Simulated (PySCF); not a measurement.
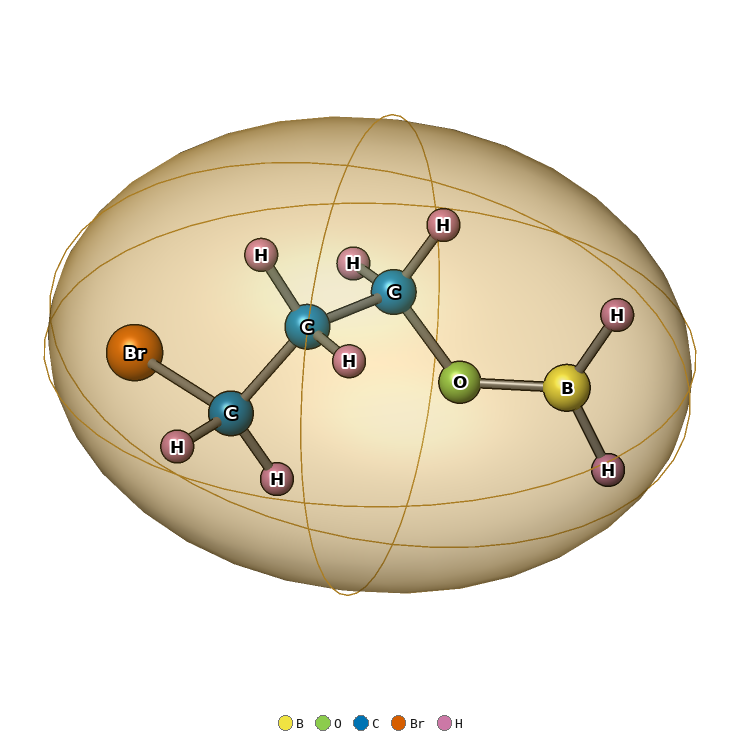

The ellipsoid shows the static dipole polarisability: its half-axes are proportional to the principal values. The geometry was computed by an optimisation with GFN2-xTB. No frequency run is at hand to confirm it as a minimum. Method: PBE0/def2-SVPD (PySCF 2.14.0).

**How large and how anisotropic is the polarisability?**

Principal values 67.8, 69.4, 95.0 bohr³; mean 77.4 bohr³ (11.47 Å³); anisotropy 26.4 bohr³, so the longest axis is 1.40 times the shortest.

The geometry is semi-empirical. Around B, Br such bond lengths and angles can be off by a tenth of an ångström or more and by several degrees, and values that hang on the shape move with them.

Timing: the TDDFT PBE0/def2-SVPD run behind this (14 atoms in its input) took 86 s on one thread of Intel Xeon at 2.5 GHz, with a peak memory of 0.8 GiB. The host was shared, so the time is rough.
